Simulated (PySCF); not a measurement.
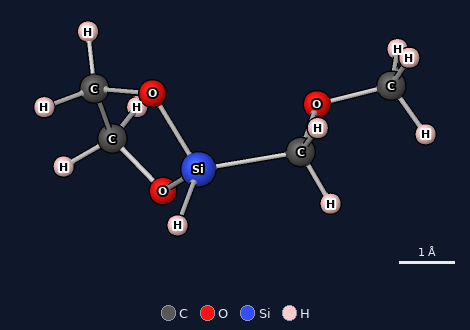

The structure as given in the input (ball-and-stick view, seen at a tilt).

**Run report: C4H10O3Si, NMR shielding calculation**

The run: NMR shielding calculation of C4H10O3Si, SMILES COC[SiH]1OCCO1. Method and program: GIAO PBE0/cc-pVDZ NMR shielding, non-relativistic, gas phase (PySCF 2.14.0).

The geometry comes from this level: GFN2-xTB. It belongs to a series of runs on one base structure; here: PBE0/cc-pVDZ; damp 0.1; aux def2-universal-jkfit. Figures and captions count atoms from 1; the log counts them from 0 in places.

Input:
```
{"job": {"kind": "nmr", "xc": "PBE0", "basis": "cc-pVDZ", "pop": true, "scf": {"damp": 0.1, "aux": "def2-universal-jkfit"}}, "charge": 0, "multiplicity": 1}
C      3.013998     0.506309     0.020314
O      1.633618     0.359856    -0.174974
C      1.265156    -0.931613    -0.603073
Si    -0.622711    -0.988905    -0.763746
O     -1.297156     0.255519    -1.585873
C     -2.143927     1.017895    -0.768837
C     -2.401406     0.215638     0.522057
O     -1.351708    -0.698005     0.673374
H      3.380905    -0.186577     0.788928
H      3.569823     0.322931    -0.908775
H      3.180005     1.531799     0.345586
H      1.611903    -1.687579     0.112808
H      1.737834    -1.169628    -1.564609
H     -1.083768    -2.241588    -1.360840
H     -1.648753     1.966926    -0.543489
H     -3.073103     1.213289    -1.309286
H     -3.341904    -0.339877     0.441473
H     -2.437565     0.859925     1.402546
```

The first line tells a small driver script what to run in PySCF; the rest is the geometry in Å.

Run as:
```bash
OMP_NUM_THREADS=1 python <driver script> task.json out
```

Output:
```
damping 0.10 in the first 6 cycles
final grid: 144104 points
cycle   1  E = -672.9199919393  dE =  1.296e+00  |g| = 9.723e-01  |ddm| = 7.626e+00
cycle   2  E = -672.8160193779  dE =  1.040e-01  |g| = 1.226e+00  |ddm| = 2.857e+00
cycle   3  E = -672.6742237647  dE =  1.418e-01  |g| = 1.527e+00  |ddm| = 3.329e+00
cycle   4  E = -672.3223932743  dE =  3.518e-01  |g| = 2.010e+00  |ddm| = 4.254e+00
cycle   5  E = -671.9625628021  dE =  3.598e-01  |g| = 2.479e+00  |ddm| = 5.383e+00
cycle   6  E = -668.8461607220  dE =  3.116e+00  |g| = 4.415e+00  |ddm| = 9.385e+00
cycle   7  E = -665.2858883012  dE =  3.560e+00  |g| = 5.973e+00  |ddm| = 1.388e+01
cycle   8  E = -673.0567150481  dE = -7.771e+00  |g| = 4.537e-01  |ddm| = 8.793e+00
cycle   9  E = -673.0875543271  dE = -3.084e-02  |g| = 2.218e-01  |ddm| = 1.053e+00
cycle  10  E = -673.0990551534  dE = -1.150e-02  |g| = 5.588e-02  |ddm| = 4.520e-01
cycle  11  E = -673.0996395542  dE = -5.844e-04  |g| = 2.126e-02  |ddm| = 9.317e-02
cycle  12  E = -673.0997214589  dE = -8.190e-05  |g| = 6.411e-03  |ddm| = 3.776e-02
cycle  13  E = -673.0997291555  dE = -7.697e-06  |g| = 1.633e-03  |ddm| = 1.014e-02
cycle  14  E = -673.0997297387  dE = -5.832e-07  |g| = 3.221e-04  |ddm| = 3.387e-03
cycle  15  E = -673.0997297609  dE = -2.215e-08  |g| = 1.111e-04  |ddm| = 6.798e-04
cycle  16  E = -673.0997297638  dE = -2.860e-09  |g| = 2.435e-05  |ddm| = 2.055e-04
cycle  17  E = -673.0997297639  dE = -9.481e-11  |g| = 1.286e-05  |ddm| = 4.802e-05
converged SCF energy = -673.0997297639

GIAO shielding tensors (ppm)
atom      isotropic    diamagn.    paramagn.     s11        s22        s33       span
  0 C      137.151     242.579    -105.428    107.419    108.238    195.796     88.377
  1 O      341.359     392.499     -51.140    334.645    340.537    348.895     14.250
  2 C      136.053     247.653    -111.600    103.839    110.820    193.500     89.661
  3 Si     413.128     887.335    -474.207    363.473    419.934    455.976     92.503
  4 O      311.617     392.735     -81.118    265.976    296.087    372.788    106.812
  5 C      135.635     245.098    -109.463    105.703    124.555    176.647     70.943
  6 C      135.774     243.222    -107.448    103.361    127.077    176.884     73.523
  7 O      308.419     390.820     -82.401    272.534    282.653    370.069     97.534
  8 H       28.645      29.385      -0.740     24.778     26.503     34.654      9.876
  9 H       28.636      28.481       0.155     24.836     26.381     34.690      9.854
 10 H       28.006      29.826      -1.820     23.953     25.387     34.679     10.726
 11 H       28.729      32.040      -3.311     26.002     27.572     32.612      6.610
 12 H       28.730      30.996      -2.267     25.933     27.261     32.995      7.062
 13 H       26.874      31.127      -4.253     23.057     23.768     33.798     10.741
 14 H       27.649      31.659      -4.010     23.009     25.795     34.144     11.135
 15 H       27.671      27.574       0.097     23.679     25.783     33.551      9.872
 16 H       27.730      27.883      -0.153     22.420     25.955     34.815     12.395
 17 H       27.563      29.905      -2.342     23.777     25.736     33.176      9.399
```

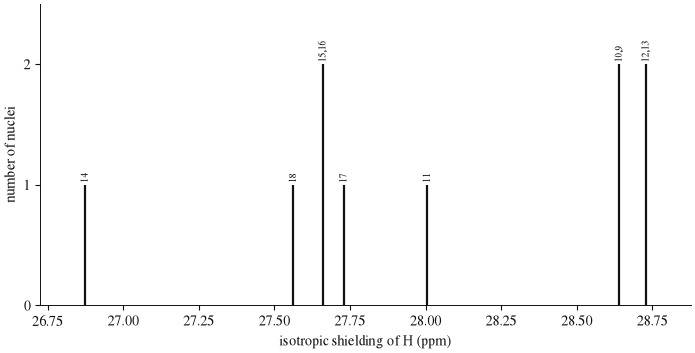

Isotropic shieldings of the hydrogen nuclei in this fixed geometry, labelled by atom number; shielding grows to the right, so chemical shift grows to the left. The least shielded is H14 (26.9 ppm), the most shielded H13 (28.7 ppm).

Key numbers:

```tsv
quantity	value
outcome	converged
total energy	−673.099730 hartree
HOMO	−7.33 eV
LUMO	1.47 eV
dipole moment	0.66 D
isotropic shielding, C	135.6 to 137.2 ppm
isotropic shielding, O	308.4 to 341.4 ppm
isotropic shielding, Si	413.1 ppm
isotropic shielding, H	26.9 to 28.7 ppm
hardware	1 CPU thread, shared host
wall time	30 s
peak memory	0.73 GiB
```

Notes:

Settings chosen away from the usual ones: PBE0/cc-pVDZ; damp 0.1; aux def2-universal-jkfit.

Hardware used: one thread of AMD EPYC 7B13. The machine was shared with other jobs.
